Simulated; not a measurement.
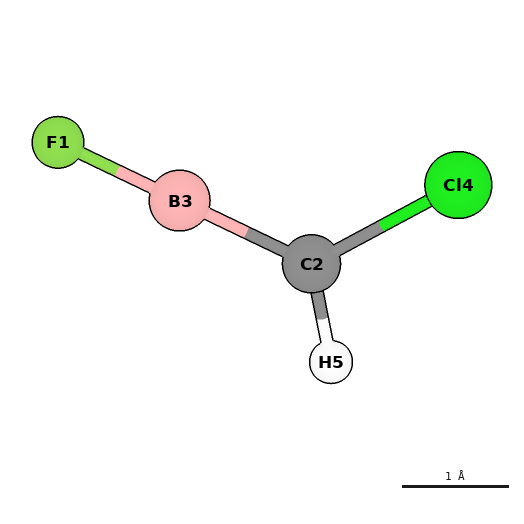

Computed geometry: PBE0-D4/def2-TZVP optimisation. No frequency run is at hand to confirm it as a minimum.

Estimate the angles B3–C2–Cl4, B3–C2–H5, Cl4–C2–H5, F1–B3–C2.

```
    angle  degrees
B3–C2–Cl4    120.1
 B3–C2–H5    124.1
Cl4–C2–H5    115.8
 F1–B3–C2    180.0
```

The PBE0-D4/def2-TZVP run behind this (5 atoms in its input) needed 17 s of wall time on 2 threads of Arm Neoverse V1. The host was shared with other jobs. The program was a development build.
